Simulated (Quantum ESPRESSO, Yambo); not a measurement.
BiAs (buckled honeycomb monolayer), treated twice.

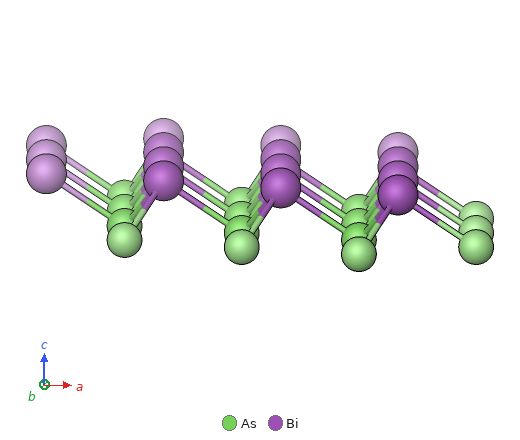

The structure (arsenic green, bismuth purple). 3×3×1 cells are drawn. Some periodic images of atoms are drawn too.

The cell holds 2 atoms: 1 As and 1 Bi. Cell: a = 4.005 Å, b = 4.005 Å, c = 14.000 Å, α = 90.0°, β = 90.0°, γ = 120.0°. Vacuum lies along c.

```xyz
2
Lattice="4.0052 0.0000 0.0000 -2.0026 3.4686 0.0000 0.0000 0.0000 14.0000" Properties=species:S:1:pos:R:3
As    0.0000    2.3124    6.2247
Bi    2.0026    1.1562    7.7753
```

The structure was relaxed with PBE. The runs that relaxed it are not among those shown. Spin-orbit coupling is left out unless a run names it.

The first (Yambo, G0W0 on PBE, norm-conserving files, 6×6×1 mesh, 40 bands, screening to 54.4 eV, Godby-Needs plasmon pole) moved the gap on the mesh from 1.06 eV to 1.95 eV.

Q: What gap does the second give (Yambo, evGW0 on PBE, norm-conserving files, 6×6×1 mesh, 40 bands, screening to 54.4 eV, Godby-Needs plasmon pole, carried to self-consistency)?

2.18 eV, that is +0.22 eV from the first. Updating the levels in G widens the gap a little.

Where an edge is built on 6p states of lead, bismuth or thallium, scalar-relativistic gaps usually stand too wide, by a few tenths to over one eV.

The norm-conserving file of at least one element keeps a d shell over frozen s and p shells of the same row. Exchange with those shells is missing from the self-energy, an error of 0.3 to 0.9 eV in cases checked, whose sign depends on which edge lies on those atoms.

Measured cost of this study's runs, whether or not they are used above (PBE, BiAs, 2 atoms, cutoff 76 Ry), all on 4 MPI ranks of Arm Neoverse V2, shared host:

| program | run | k-mesh | bands | wall time |
| --- | --- | --- | --- | --- |
| Quantum ESPRESSO's pw.x | SCF | 9×9×1 | – | 15 s |
| Quantum ESPRESSO's pw.x | states at fixed density | 6×6×1 | 40 | 8.6 s |

Each time is that of one step. Some steps read the files of earlier runs, which need not all be listed here.

[Paths, hosts, dates, memory and timing lines, banners, echoed tables and standing remarks are left out of the program output.]

[Logs are printed without paths, hosts, clocks, repeated set-up lines and the standing remarks that a program may print on its own settings, such as how far it seeks lower states.]

[Runs of the session that timed out or met a known fault of the program may be left out.]

[Hosts, paths, dates, database ids (printed as entryN), source tags and the programs' standing remarks are cut or masked in the printed files.]

[This study's Quantum ESPRESSO runs used version 7.5.]
